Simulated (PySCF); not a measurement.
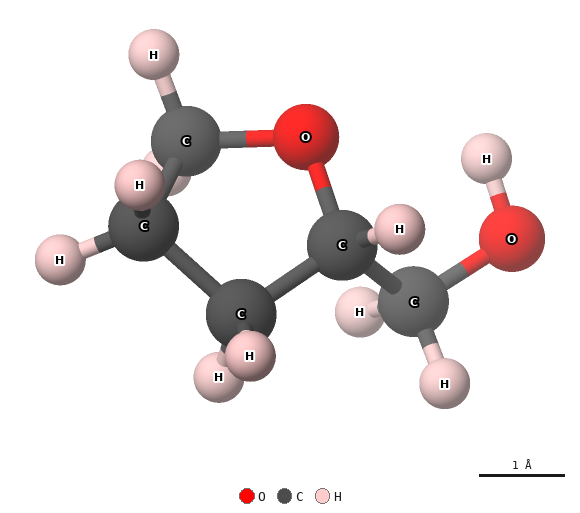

C5H10O2, before the relaxation. The picture is a ball-and-stick view, seen at a tilt.

The start comes from GFN2-xTB. Its atoms were then displaced at random by about 0.01 Å.

Method: PBE0-D3(BJ)/def2-TZVP geometry optimisation, gas phase in PySCF.

```xyz
17

O     2.8928    0.1511    0.1193
C     1.7414   -0.6094   -0.1856
C     0.4924   -0.1228    0.5805
C    -0.7084   -0.9640    0.3074
C    -1.8248    0.0764    0.0356
C    -0.9950    1.2282   -0.5398
O     0.2205    1.2186    0.2037
H     2.6109    1.1064    0.0595
H     1.9887   -1.6265    0.1172
H     1.5295   -0.5732   -1.2531
H     0.7540   -0.0935    1.6661
H    -0.9786   -1.6174    1.1528
H    -0.6106   -1.5697   -0.5867
H    -2.6132   -0.2594   -0.6273
H    -2.2853    0.3901    0.9830
H    -1.4470    2.2221   -0.4171
H    -0.7837    1.0548   -1.6053
```

**Predict the outcome.**

The atom that moves furthest after the best rigid fit is H8 (0.13 Å). By element the largest moves are H 0.13 Å, O 0.11 Å, C 0.05 Å. Some distances before and after: C3–C4 1.491 → 1.532 Å, O1–H8 0.998 → 0.964 Å, C2–C3 1.544 → 1.513 Å, C4–C5 1.550 → 1.527 Å. Among the angles between lasting bonds that change: C5–C4–H13 107.2° → 110.4°, C3–C4–H13 113.2° → 110.0°, H9–C2–H10 110.3° → 107.6°. The energy falls by 2.85 kcal/mol in 6 geometry steps.

Final geometry:

```xyz
17

O     2.8387    0.2318    0.0693
C     1.7344   -0.6037   -0.1619
C     0.5163   -0.1487    0.6124
C    -0.7415   -0.9675    0.3056
C    -1.8027    0.0960    0.0348
C    -0.9604    1.2281   -0.5201
O     0.2238    1.2061    0.2550
H     2.5160    1.1343   -0.0305
H     2.0174   -1.6141    0.1474
H     1.4798   -0.6414   -1.2332
H     0.7570   -0.1434    1.6806
H    -1.0073   -1.6373    1.1233
H    -0.5810   -1.5809   -0.5867
H    -2.5806   -0.2373   -0.6537
H    -2.2791    0.4117    0.9660
H    -1.4122    2.2158   -0.4144
H    -0.7351    1.0624   -1.5837
```

After the run, drawn alike:

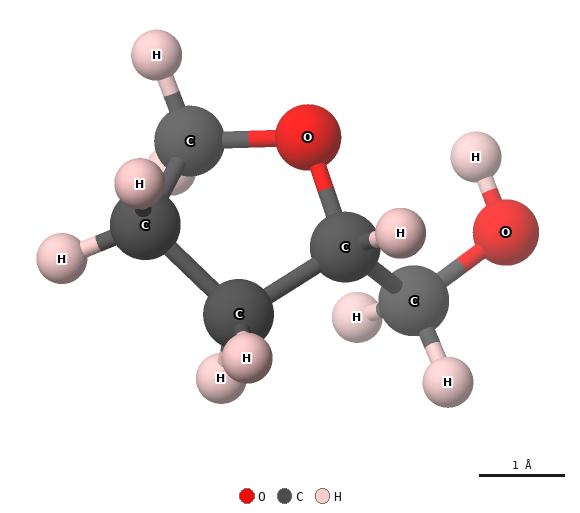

Time and hardware: the PBE0-D3(BJ)/def2-TZVP geometry optimisation behind this (17 atoms in its input) needed 3.8 min of wall time on 2 threads of Intel Xeon Platinum 8375C, with a peak memory of 1.7 GiB. The host was shared, so the time is rough.
